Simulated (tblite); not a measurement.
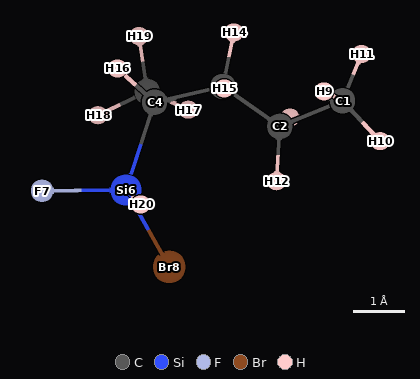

*The starting structure (ball-and-stick view, seen at a tilt; atoms are numbered from 1 in the order of the input).*

Bond lengths as drawn: Br–Si 2.23 Å, C–C 1.48 to 1.54 Å, C–H 1.09 to 1.13 Å, C–Si 1.89 Å, F–Si 1.68 Å and H–Si 1.48 Å.

Geometry relaxation, with input and output: C5H12BrFSi

- system: C5H12BrFSi
- method: GFN2-xTB geometry optimisation, gas phase (tblite 0.8.0)

It belongs to a series of runs on one base structure; here: H on C replaced by nPr.

**Log**
```
step      E/eV     max force
  0    -747.27999    2.614
  1    -747.57991    1.006
  2    -747.66101    0.511
  3    -747.71546    0.593
  4    -747.75907    0.501
  5    -747.79037    0.436
  6    -747.81474    0.417
  7    -747.83400    0.363
  8    -747.84745    0.311
  9    -747.85746    0.190
 10    -747.86527    0.215
 11    -747.87307    0.206
 12    -747.88127    0.242
 13    -747.88887    0.223
 14    -747.89559    0.206
 15    -747.90194    0.189
 16    -747.90783    0.156
 17    -747.91280    0.144
 18    -747.91654    0.127
 19    -747.91973    0.120
 20    -747.92330    0.135
 21    -747.92738    0.140
 22    -747.93153    0.129
 23    -747.93529    0.128
 24    -747.93867    0.143
 25    -747.94197    0.141
 26    -747.94522    0.113
 27    -747.94806    0.121
 28    -747.95052    0.123
 29    -747.95278    0.121
 30    -747.95484    0.140
 31    -747.95663    0.131
 32    -747.95814    0.086
 33    -747.95956    0.093
 34    -747.96115    0.085
 35    -747.96277    0.105
 36    -747.96412    0.076
 37    -747.96518    0.090
 38    -747.96610    0.089
 39    -747.96689    0.073
 40    -747.96750    0.056
 41    -747.96795    0.065
 42    -747.96839    0.056
 43    -747.96884    0.055
 44    -747.96926    0.043
 45    -747.96949    0.038
 46    -747.96972    0.036
 47    -747.96999    0.046
 48    -747.97027    0.048
 49    -747.97046    0.034
 50    -747.97060    0.022
 51    -747.97072    0.038
 52    -747.97085    0.042
 53    -747.97096    0.026
 54    -747.97103    0.021
 55    -747.97110    0.022
 56    -747.97117    0.028
 57    -747.97125    0.025
 58    -747.97134    0.018
 59    -747.97142    0.019
 60    -747.97151    0.025
 61    -747.97161    0.029
 62    -747.97170    0.019
 63    -747.97176    0.020
 64    -747.97181    0.017
 65    -747.97185    0.017
 66    -747.97188    0.012
 67    -747.97190    0.010
 68    -747.97193    0.012
 69    -747.97196    0.012
 70    -747.97199    0.013
 71    -747.97202    0.011
 72    -747.97204    0.010
```

**Trajectory as extended XYZ (Å, eV, eV/Å), 5 of the 73 frames kept, from step=0 to step=72**
```
20
Properties=species:S:1:pos:R:3:forces:R:3 step=0 energy=-747.27999
C     2.6890   -0.2590   -0.2486   -0.1900  -1.3250   1.0830
C     1.2088   -0.1964   -0.6763    1.5590  -0.9410  -0.3880
C     0.4833    0.2566    0.5483   -0.0500   1.8810   0.2730
C    -1.0150    0.4066    0.3837   -0.3330  -1.4600   1.6350
C    -1.4650    1.3659   -0.6464   -1.5840   2.0790   0.0210
Si   -1.8542   -1.2658    0.1077   -0.9450  -0.4040   0.4990
F    -3.4741   -1.0444    0.5028    1.5480  -0.3480  -0.4700
Br   -1.7644   -1.8865   -2.0363   -0.1850   0.0700   0.5570
H     2.6529   -0.6310    0.8188    0.5470   0.4970  -0.9440
H     3.2252   -1.0560   -0.7891    0.0400   0.8230  -0.0690
H     3.1643    0.7203   -0.2719    0.0790  -0.3800  -0.1250
H     0.9358   -1.2216   -1.0094   -0.1470   0.6940   0.1830
H     1.1772    0.4930   -1.5150   -0.5130  -0.0440  -0.0450
H     0.8787    1.2858    0.7760   -0.1970  -0.6320  -0.0190
H     0.7726   -0.3589    1.4077   -0.4640  -0.0860  -0.1630
H    -1.4125    0.7480    1.3827    0.2390  -0.1690  -0.7010
H    -0.9457    1.3355   -1.6066   -0.1780  -0.0970   0.3290
H    -2.5762    1.2084   -0.7890    1.0790   0.2910  -0.2650
H    -1.3928    2.3923   -0.1849    0.1370  -0.6380  -0.8880
H    -1.2931   -2.2822    1.0236   -0.4430   0.1880  -0.5020
20
Properties=species:S:1:pos:R:3:forces:R:3 step=18 energy=-747.91654
C     2.7560   -0.3081   -0.2430   -0.0400   0.0510  -0.0470
C     1.2718   -0.1999   -0.5842   -0.0550  -0.0170   0.0330
C     0.4660    0.3564    0.5920   -0.0360  -0.0040  -0.0220
C    -1.0592    0.4049    0.4017   -0.0410  -0.0540   0.0030
C    -1.5074    1.4332   -0.6438    0.0660  -0.0510  -0.0070
Si   -1.8582   -1.2982    0.1185    0.0470  -0.0800  -0.0860
F    -3.4232   -1.1818    0.4760    0.0420   0.0630  -0.0140
Br   -1.8554   -1.9439   -1.9946   -0.0030   0.0760   0.0550
H     2.8929   -0.7282    0.7535    0.0280  -0.0250  -0.1100
H     3.2527   -0.9460   -0.9713    0.0400   0.0280   0.0690
H     3.2268    0.6716   -0.2736    0.0160   0.0070   0.0810
H     0.9077   -1.1981   -0.8372   -0.0710   0.0050   0.0010
H     1.1641    0.4332   -1.4687   -0.0860  -0.0620   0.0700
H     0.8190    1.3651    0.8219    0.0140   0.0240  -0.0300
H     0.6797   -0.2666    1.4679   -0.0320   0.0390  -0.0190
H    -1.4716    0.7477    1.3589   -0.0090  -0.0290   0.0730
H    -0.9950    1.2825   -1.5893    0.0060  -0.0420  -0.0680
H    -2.5798    1.3632   -0.8263    0.0240   0.0180   0.0370
H    -1.2923    2.4413   -0.2944    0.0410   0.0120  -0.0200
H    -1.3998   -2.4176    0.9137    0.0500   0.0440   0.0010
20
Properties=species:S:1:pos:R:3:forces:R:3 step=36 energy=-747.96412
C     2.7256   -0.2900   -0.2533   -0.0190   0.0010  -0.0210
C     1.2280   -0.2447   -0.5237   -0.0310   0.0220   0.0230
C     0.4548    0.3820    0.6351   -0.0180  -0.0230   0.0210
C    -1.0626    0.4079    0.4234   -0.0040  -0.0290  -0.0330
C    -1.4623    1.4088   -0.6623   -0.0100   0.0250  -0.0140
Si   -1.8165   -1.3009    0.0905   -0.0350  -0.0420  -0.0530
F    -3.3737   -1.1826    0.4712   -0.0460  -0.0220   0.0400
Br   -1.8708   -1.8540   -2.0453    0.0240   0.0360   0.0380
H     2.9386   -0.8518    0.6538    0.0020   0.0160   0.0030
H     3.2308   -0.7731   -1.0847    0.0720   0.0010  -0.0030
H     3.1254    0.7155   -0.1419    0.0060  -0.0120   0.0230
H     0.8709   -1.2658   -0.6902    0.0210   0.0350   0.0060
H     1.0543    0.3238   -1.4391   -0.0200  -0.0270   0.0070
H     0.8051    1.4059    0.7971    0.0130  -0.0230  -0.0410
H     0.6755   -0.1793    1.5470    0.0030  -0.0350   0.0190
H    -1.5187    0.7447    1.3648    0.0510   0.0390  -0.0300
H    -1.0501    1.1331   -1.6301    0.0120  -0.0050  -0.0180
H    -2.5440    1.4611   -0.7643   -0.0570   0.0040   0.0180
H    -1.1001    2.4022   -0.4083    0.0210   0.0500   0.0030
H    -1.3154   -2.4321    0.8377    0.0140  -0.0110   0.0120
20
Properties=species:S:1:pos:R:3:forces:R:3 step=54 energy=-747.97103
C     2.7278   -0.2796   -0.2479   -0.0140   0.0000   0.0010
C     1.2295   -0.2680   -0.5243   -0.0140   0.0000  -0.0030
C     0.4487    0.3629    0.6263    0.0010   0.0000   0.0060
C    -1.0693    0.4122    0.4123    0.0090  -0.0030   0.0010
C    -1.4641    1.4188   -0.6726    0.0040  -0.0040   0.0000
Si   -1.8304   -1.2987    0.0988   -0.0020   0.0080  -0.0050
F    -3.3835   -1.2230    0.5100   -0.0020   0.0030   0.0010
Br   -1.8698   -1.8037   -2.0457   -0.0160  -0.0120   0.0050
H     2.9477   -0.8567    0.6482    0.0020   0.0070   0.0030
H     3.2604   -0.7268   -1.0835    0.0130   0.0120   0.0100
H     3.0986    0.7327   -0.1022    0.0020  -0.0040  -0.0080
H     0.8945   -1.2969   -0.6790    0.0000  -0.0080   0.0100
H     1.0407    0.2823   -1.4471    0.0040   0.0070  -0.0060
H     0.8140    1.3819    0.7835   -0.0040   0.0010  -0.0010
H     0.6571   -0.1995    1.5413    0.0020  -0.0110   0.0010
H    -1.5078    0.7695    1.3536    0.0070  -0.0040  -0.0060
H    -1.0818    1.1277   -1.6487    0.0040  -0.0020  -0.0020
H    -2.5479    1.4982   -0.7464    0.0040   0.0080   0.0050
H    -1.0678    2.4044   -0.4326   -0.0040  -0.0030   0.0000
H    -1.3016   -2.4269    0.8336    0.0040   0.0040  -0.0110
20
Properties=species:S:1:pos:R:3:forces:R:3 step=72 energy=-747.97204
C     2.7293   -0.2679   -0.2435   -0.0010   0.0030  -0.0010
C     1.2317   -0.2754   -0.5241   -0.0020  -0.0010   0.0010
C     0.4473    0.3528    0.6252    0.0010   0.0010   0.0030
C    -1.0692    0.4093    0.4058    0.0020  -0.0040   0.0030
C    -1.4568    1.4212   -0.6762    0.0010  -0.0030   0.0030
Si   -1.8377   -1.2983    0.0934   -0.0020   0.0010   0.0040
F    -3.3839   -1.2197    0.5291    0.0000   0.0000   0.0050
Br   -1.9175   -1.8144   -2.0467    0.0010   0.0070  -0.0040
H     2.9536   -0.8377    0.6561   -0.0010   0.0010   0.0010
H     3.2739   -0.7091   -1.0742    0.0020  -0.0030  -0.0020
H     3.0864    0.7495   -0.1002    0.0010   0.0080  -0.0050
H     0.9075   -1.3087   -0.6738   -0.0080  -0.0030   0.0040
H     1.0373    0.2694   -1.4491    0.0070   0.0040   0.0000
H     0.8154    1.3699    0.7875   -0.0040   0.0060   0.0000
H     0.6505   -0.2134    1.5391    0.0000  -0.0100  -0.0020
H    -1.5072    0.7667    1.3472   -0.0010  -0.0020   0.0000
H    -1.0860    1.1251   -1.6554   -0.0010  -0.0010  -0.0010
H    -2.5398    1.5176   -0.7400   -0.0010  -0.0040  -0.0080
H    -1.0457    2.4011   -0.4384    0.0070   0.0000  -0.0010
H    -1.2943   -2.4274    0.8159   -0.0030   0.0010   0.0000
```

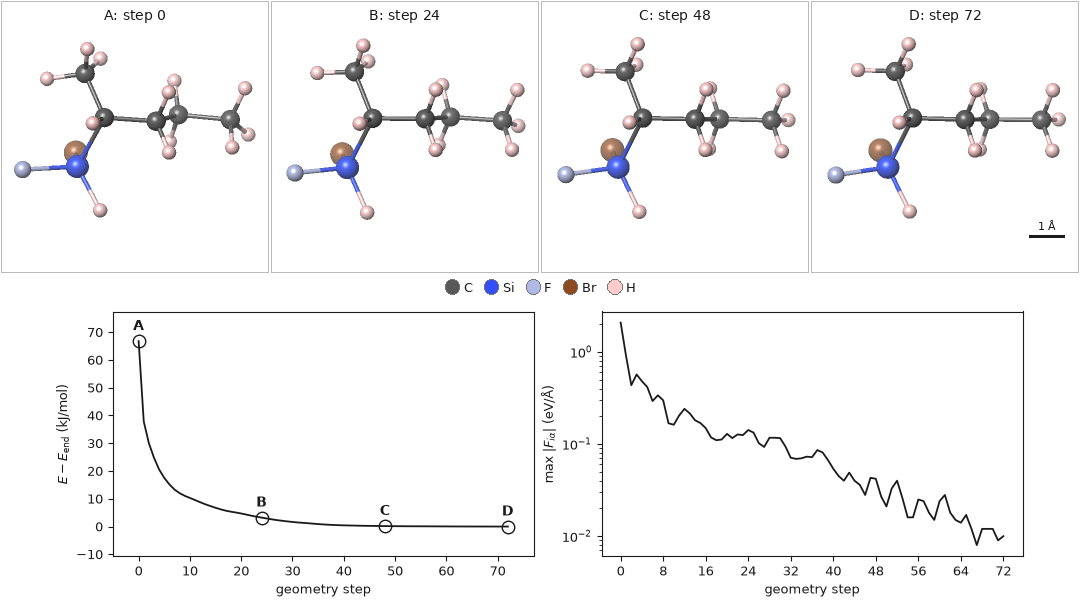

*Frames of the relaxation (ball-and-stick view, seen at a tilt) above the curves, on which the letters mark them (steps are counted from 0).*

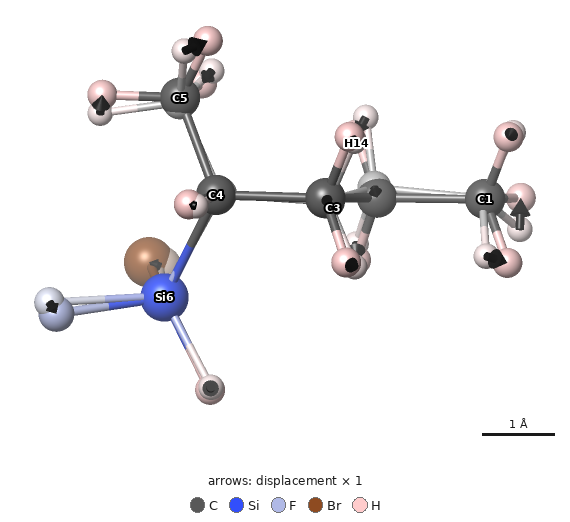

*Start (faint) and end (solid) with the displacements as black arrows, at true length (ball-and-stick view, seen at a tilt). The two geometries are laid on each other by the best rigid fit.*

H10 moves most after the best rigid fit: 0.45 Å. Largest moves by element: H 0.45 Å, F 0.20 Å, Br 0.17 Å, C 0.17 Å, Si 0.04 Å. Distances before and after: Si6–F7 1.682 → 1.608 Å, C4–C5 1.478 → 1.531 Å, C1–H9 1.131 → 1.088 Å, C2–C3 1.494 → 1.527 Å. Among the angles that change: C4–Si6–H20 110.4° → 117.9°, H10–C1–H11 115.3° → 108.4°, C1–C2–C3 104.5° → 111.4°. After 72 geometry steps the energy has fallen by 66.8 kJ/mol. The largest force component goes from 2.1 to 0.01 eV/Å. (Atoms are counted from 1 in the order of the input.)

The run was set up as follows.

**Input**
```
{"job": {"kind": "relax", "xc": "GFN2-xTB", "basis": "xTB"}, "charge": 0, "multiplicity": 1}
C      2.689000    -0.259000    -0.248600
C      1.208800    -0.196400    -0.676300
C      0.483300     0.256600     0.548300
C     -1.015000     0.406600     0.383700
C     -1.465000     1.365900    -0.646400
Si    -1.854200    -1.265800     0.107700
F     -3.474100    -1.044400     0.502800
Br    -1.764400    -1.886500    -2.036300
H      2.652900    -0.631000     0.818800
H      3.225200    -1.056000    -0.789100
H      3.164300     0.720300    -0.271900
H      0.935800    -1.221600    -1.009400
H      1.177200     0.493000    -1.515000
H      0.878700     1.285800     0.776000
H      0.772600    -0.358900     1.407700
H     -1.412500     0.748000     1.382700
H     -0.945700     1.335500    -1.606600
H     -2.576200     1.208400    -0.789000
H     -1.392800     2.392300    -0.184900
H     -1.293100    -2.282200     1.023600
```

The first line tells a small driver script what to run in tblite; the rest is the geometry in Å.

Command:
```bash
OMP_NUM_THREADS=1 python <driver script> task.json out
```

**Results in brief**

```json
{"quantity": "outcome", "value": "converged"}
{"quantity": "total energy", "value": "−747.9720 eV"}
{"quantity": "hardware", "value": "1 CPU thread, shared host"}
{"quantity": "wall time", "value": "1.2 s"}
{"quantity": "peak memory", "value": "0.18 GiB"}
```

Hardware used: one thread of Arm Neoverse N1. The machine was shared with other jobs.
